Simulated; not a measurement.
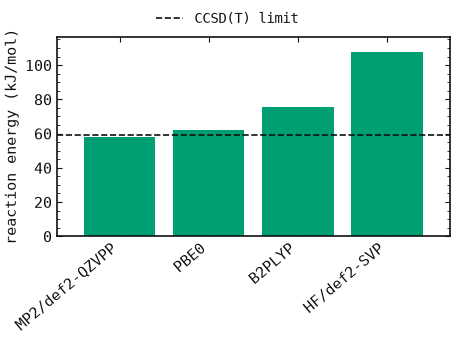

Electronic reaction energy of GaH₃O₂ ([OH][GaH][OH]) + CH₄BCl (BCCl) → CH₅BClGaO (B[CH](Cl)[GaH][OH]) + H₂O (O) (SMILES in brackets) at several levels (functionals in def2-TZVPP unless a basis is named), isolated molecules at PBE0-D4 triple-zeta geometries, minima by their frequencies, no zero-point or thermal terms. The line is frozen-core CCSD(T) at the basis limit (MP2 extrapolated from triple and quadruple zeta, plus CCSD(T) less MP2 in a smaller set). B2PLYP holds a correlation term that converges slowly with the basis, so part of the distance to the limit is basis error. No dispersion term is added to B2PLYP. The distance of MP2/def2-QZVPP and HF/def2-SVP to the limit includes basis error. The limit lies 4.2 kJ/mol from CCSD(T)/def2-TZVPP, so the line itself is uncertain by a part of that.

What do zero-point energy and temperature add?

Zero-point change −1.9 kJ/mol; at 298.15 K and 1 bar the CCSD(T) limit plus thermal terms gives an enthalpy of reaction of 60.8 and a free energy of 65.1 kJ/mol (harmonic PBE0-D4 modes, ideal gas).

What range do the values span, the line included?

From 58.2 kJ/mol (MP2/def2-QZVPP) to 107.6 kJ/mol (HF/def2-SVP).

Known limits of this run: no scalar relativity up to krypton; outer-core shells are correlated without core-valence functions, which makes the correlated values less sure; one conformer of each flexible molecule.
